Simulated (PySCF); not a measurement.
# One shape, several levels: C6H8 (1,3-Cyclohexadiene)

Wanted: a comparison of 4 runs (HF/3-21G, HF/def2-SVP, r2SCAN/6-31G*, PBE0/def2-SVP) of C6H8 (1,3-Cyclohexadiene). Input form: a Python script.

Program for the calculation: PySCF 2.14.0.

**1. Starting point**

C6H8 has 14 atoms, charge 0, and is taken as a singlet. SMILES: `C1=CCCC=C1`. The shape is that of a PBE0-D4/def2-TZVP optimisation.

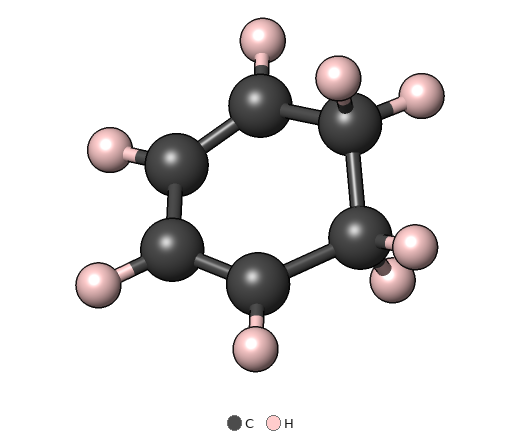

The structure, seen from a chosen angle (carbon dark grey, hydrogen pink).

**2. Energy and gradient at HF/3-21G (run 1)**

Input file job.py:

```python
# 1,3-Cyclohexadiene
import pyscf.grad
from pyscf import gto

mol = gto.Mole()
mol.atom = '''
C       -0.368800      -1.509750       0.053650
C        0.417410      -0.957880       0.981200
C        0.929420       0.439410       0.800870
C       -0.059100       1.301560       0.025840
C       -0.609540       0.573900      -1.163530
C       -0.762120      -0.752170      -1.127710
H       -0.705760      -2.535870       0.154260
H        0.744910      -1.532050       1.841590
H        1.155780       0.899310       1.765970
H        1.883990       0.389860       0.254650
H        0.413370       2.239770      -0.275330
H       -0.899610       1.579070       0.680470
H       -0.938120       1.145490      -2.025230
H       -1.201810      -1.280690      -1.966710
'''
mol.verbose = 3
mol.basis = '3-21g'
mol.spin = 0
mol.max_memory = 1860
mol.build()

myscf = mol.RHF()
myscf.conv_tol = 1e-10
myscf.kernel()
if not myscf.converged:
    myscf = myscf.newton().run(myscf.mo_coeff, myscf.mo_occ)

e_final = myscf.e_tot
print('E = %.10f Eh' % e_final)
grad = myscf.Gradients().kernel()
myscf.analyze()
```

Run with:

```
$ OMP_NUM_THREADS=1 python job.py
```

The program printed:

```text
converged SCF energy = -230.541332090552
[... 13 lines left out ...]
MO #4   energy= -11.167326443322   occ= 2
[... 5 lines left out ...]
MO #10  energy= -0.846979754843262 occ= 2
[... 5 lines left out ...]
MO #16  energy= -0.579468479093693 occ= 2
[... 5 lines left out ...]
MO #22  energy= -0.297407982000871 occ= 2
[... 5 lines left out ...]
MO #28  energy= 0.333759733603369  occ= 0
[... 5 lines left out ...]
MO #34  energy= 0.455123517552912  occ= 0
[... 5 lines left out ...]
MO #40  energy= 0.933373429242631  occ= 0
[... 5 lines left out ...]
MO #46  energy= 1.07845014760503   occ= 0
[... 5 lines left out ...]
MO #52  energy= 1.20291900955947   occ= 0
[... 5 lines left out ...]
MO #58  energy= 1.40945820290234   occ= 0
[... 5 lines left out ...]
MO #64  energy= 1.73141511178111   occ= 0
[... 5 lines left out ...]
MO #70  energy= 2.60352138483655   occ= 0
[... 15 lines left out ...]
Dipole moment(X, Y, Z, Debye):  0.16805,  0.33484,  0.15884
```

Wall time 3.6 s (1 thread of Arm Neoverse V1, shared host); peak memory 0.14 GiB.

**3. Energy and forces at HF/def2-SVP (run 2)**

Input file input.py:

```python
# 1,3-Cyclohexadiene
from pyscf import gto, scf

mol = gto.M(
    atom='''
C       -0.368800      -1.509750       0.053650
C        0.417410      -0.957880       0.981200
C        0.929420       0.439410       0.800870
C       -0.059100       1.301560       0.025840
C       -0.609540       0.573900      -1.163530
C       -0.762120      -0.752170      -1.127710
H       -0.705760      -2.535870       0.154260
H        0.744910      -1.532050       1.841590
H        1.155780       0.899310       1.765970
H        1.883990       0.389860       0.254650
H        0.413370       2.239770      -0.275330
H       -0.899610       1.579070       0.680470
H       -0.938120       1.145490      -2.025230
H       -1.201810      -1.280690      -1.966710
''',
    basis='def2-svp',
    verbose=4,
    max_memory=1860,
)

hf = scf.RHF(mol)
hf.conv_tol = 1e-10
hf.kernel()
if not hf.converged:
    hf = hf.newton().run(hf.mo_coeff, hf.mo_occ)

e_tot = hf.e_tot
print(f'total energy: {e_tot:.8f} hartree')
grad = hf.nuc_grad_method().kernel()
hf.analyze()
```

Run with:

```
$ OMP_NUM_THREADS=1 python input.py
```

The program printed:

```text
PySCF version 2.14.0

[... 95 lines left out ...]
MO #4   energy= -11.2272164915742  occ= 2
[... 11 lines left out ...]
MO #16  energy= -0.58000679996196  occ= 2
[... 11 lines left out ...]
MO #28  energy= 0.245852564897575  occ= 0
[... 11 lines left out ...]
MO #40  energy= 0.602839837129617  occ= 0
[... 11 lines left out ...]
MO #52  energy= 0.883166848141682  occ= 0
[... 11 lines left out ...]
MO #64  energy= 1.08367994620329   occ= 0
[... 11 lines left out ...]
MO #76  energy= 1.79389715774091   occ= 0
[... 11 lines left out ...]
MO #88  energy= 2.10562854824162   occ= 0
[... 11 lines left out ...]
MO #100 energy= 2.40375644376314   occ= 0
[... 11 lines left out ...]
MO #112 energy= 2.99152031516443   occ= 0
[... 11 lines left out ...]
MO #124 energy= 3.88231901303159   occ= 0
[... 102 lines left out ...]
pop of  9 H 2s            0.00805
pop of  9 H 2px           0.00133
pop of  9 H 2py           0.00007
pop of  9 H 2pz           0.00043
pop of  10 H 1s           0.91264
pop of  10 H 2s           0.00789
pop of  10 H 2px          0.00033
pop of  10 H 2py          0.00139
pop of  10 H 2pz          0.00013
pop of  11 H 1s           0.91348
pop of  11 H 2s           0.00805
pop of  11 H 2px          0.00104
pop of  11 H 2py          0.00016
pop of  11 H 2pz          0.00064
pop of  12 H 1s           0.90101
pop of  12 H 2s           0.00950
pop of  12 H 2px          0.00041
pop of  12 H 2py          0.00053
pop of  12 H 2pz          0.00139
pop of  13 H 1s           0.89999
pop of  13 H 2s           0.00951
pop of  13 H 2px          0.00051
pop of  13 H 2py          0.00047
pop of  13 H 2pz          0.00133
 ** Mulliken atomic charges  **
charge of    0C =     -0.11191
charge of    1C =     -0.08676
charge of    2C =     -0.13093
charge of    3C =     -0.13094
charge of    4C =     -0.08676
charge of    5C =     -0.11191
charge of    6H =      0.08819
charge of    7H =      0.08715
charge of    8H =      0.07763
charge of    9H =      0.07664
charge of   10H =      0.07762
charge of   11H =      0.07664
charge of   12H =      0.08715
charge of   13H =      0.08819
Dipole moment(X, Y, Z, Debye):  0.17132,  0.34149,  0.16201
```

Wall time 19 s (1 thread of Arm Neoverse V1, shared host); peak memory 0.34 GiB.

Run 3 isn't shown in full; the table further down has it.

**4. Energy and forces at PBE0/def2-SVP (run 4)**

Input file mol.xyz:

```xyz
14

C     -0.368800    -1.509750     0.053650
C      0.417410    -0.957880     0.981200
C      0.929420     0.439410     0.800870
C     -0.059100     1.301560     0.025840
C     -0.609540     0.573900    -1.163530
C     -0.762120    -0.752170    -1.127710
H     -0.705760    -2.535870     0.154260
H      0.744910    -1.532050     1.841590
H      1.155780     0.899310     1.765970
H      1.883990     0.389860     0.254650
H      0.413370     2.239770    -0.275330
H     -0.899610     1.579070     0.680470
H     -0.938120     1.145490    -2.025230
H     -1.201810    -1.280690    -1.966710
```

Input file input.py:

```python
# 1,3-Cyclohexadiene
from pyscf import gto, dft

mol = gto.M(
    atom='mol.xyz',
    spin=0,
    charge=0,
    verbose=4,
    basis='def2-svp',
    max_memory=1860,
)

myscf = dft.RKS(mol)
myscf.xc = 'pbe0'
myscf.conv_tol = 1e-10
myscf.grids.level = 5
myscf.kernel()
if not myscf.converged:
    myscf = myscf.newton().run(myscf.mo_coeff, myscf.mo_occ)

e_tot = myscf.e_tot
print(f'total energy: {e_tot:.8f} hartree')
grad = myscf.nuc_grad_method().kernel()
myscf.analyze()
```

Run with:

```
$ OMP_NUM_THREADS=1 python input.py
```

The program printed:

```text
PySCF version 2.14.0

[... 105 lines left out ...]
MO #4   energy= -10.2297621398746  occ= 2
[... 11 lines left out ...]
MO #16  energy= -0.427406686062221 occ= 2
[... 11 lines left out ...]
MO #28  energy= 0.123186111705351  occ= 0
[... 11 lines left out ...]
MO #40  energy= 0.436698477415391  occ= 0
[... 11 lines left out ...]
MO #52  energy= 0.663844927724924  occ= 0
[... 11 lines left out ...]
MO #64  energy= 0.869280678872939  occ= 0
[... 11 lines left out ...]
MO #76  energy= 1.53825904968881   occ= 0
[... 11 lines left out ...]
MO #88  energy= 1.82817903180703   occ= 0
[... 11 lines left out ...]
MO #100 energy= 2.11485497806856   occ= 0
[... 11 lines left out ...]
MO #112 energy= 2.66404334487228   occ= 0
[... 11 lines left out ...]
MO #124 energy= 3.52330202864937   occ= 0
[... 102 lines left out ...]
pop of  9 H 2s            0.00781
pop of  9 H 2px           0.00082
pop of  9 H 2py           0.00011
pop of  9 H 2pz           0.00030
pop of  10 H 1s           0.89031
pop of  10 H 2s           0.00735
pop of  10 H 2px          0.00025
pop of  10 H 2py          0.00086
pop of  10 H 2pz          0.00011
pop of  11 H 1s           0.89121
pop of  11 H 2s           0.00781
pop of  11 H 2px          0.00069
pop of  11 H 2py          0.00012
pop of  11 H 2pz          0.00042
pop of  12 H 1s           0.88780
pop of  12 H 2s           0.00852
pop of  12 H 2px          0.00041
pop of  12 H 2py          0.00034
pop of  12 H 2pz          0.00094
pop of  13 H 1s           0.88605
pop of  13 H 2s           0.00856
pop of  13 H 2px          0.00044
pop of  13 H 2py          0.00030
pop of  13 H 2pz          0.00088
 ** Mulliken atomic charges  **
charge of    0C =     -0.12661
charge of    1C =     -0.10243
charge of    2C =     -0.17758
charge of    3C =     -0.17758
charge of    4C =     -0.10243
charge of    5C =     -0.12662
charge of    6H =      0.10377
charge of    7H =      0.10198
charge of    8H =      0.10113
charge of    9H =      0.09975
charge of   10H =      0.10112
charge of   11H =      0.09975
charge of   12H =      0.10199
charge of   13H =      0.10377
Dipole moment(X, Y, Z, Debye):  0.18893,  0.37684,  0.17883
```

Wall time 71 s (1 thread of Arm Neoverse V1, shared host); peak memory 1.3 GiB.

**5. The series**

| run | level | integration grid | energy (Eh) | dipole moment (D) | HOMO energy (eV) | LUMO energy (eV) | wall time |
| --- | --- | --- | --- | --- | --- | --- | --- |
| 1 | HF/3-21G | – | -230.541332 | 0.41 | -8.09 | 3.58 | 3.6 s |
| 2 | HF/def2-SVP | – | -231.664809 | 0.41 | -8.22 | 3.29 | 19 s |
| 3 | r2SCAN/6-31G* (spherical functions) | 5 | -233.260584 | 0.42 | -4.99 | -1.12 | 1.7 min |
| 4 | PBE0/def2-SVP | 5 | -232.967984 | 0.46 | -6.10 | -0.56 | 71 s |

**6. Summary of results**

| quantity | value |
| --- | --- |
| run 4: total energy | -232.96798 Eh |
| run 4: dipole moment | 0.46 D |
| run 4: HOMO energy | -6.10 eV |
| run 4: LUMO energy | -0.56 eV |
| run 4: HOMO–LUMO gap | 5.53 eV |
| run 4: largest force on an atom | 0.346 eV/Å |

The dipole moment (its size) runs from 0.41 D (HF/3-21G) to 0.46 D (PBE0/def2-SVP). The two ends differ in method and basis. The HOMO–LUMO gap runs from 3.88 eV (r2SCAN/6-31G*) to 11.67 eV (HF/3-21G). Totals of different functionals can't be ranked against each other. All runs together took 3.3 min, the longest 1.7 min.
